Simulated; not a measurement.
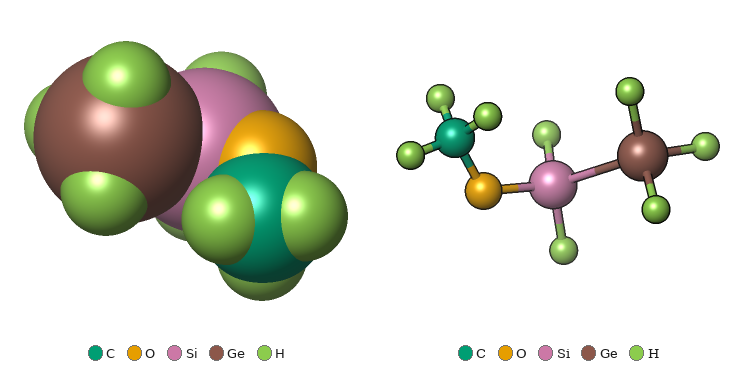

Figure made from data computed with an electronic-structure code.

Both panels show the same species.

Description:

The molecule is CH8GeOSi. Its SMILES string is `CO[SiH2][GeH3]`. Among its groups: Si–H bond, Si–O bond. The point group is C1. Coordination: 1 C tetrahedral; 1 O bent; 1 Si tetrahedral; 1 Ge tetrahedral.

Cost: a run of the calculation behind this (12 atoms in its input) took 13 s on 4 threads of Arm Neoverse V1. The host was shared, so the time is rough. The program was a development build.
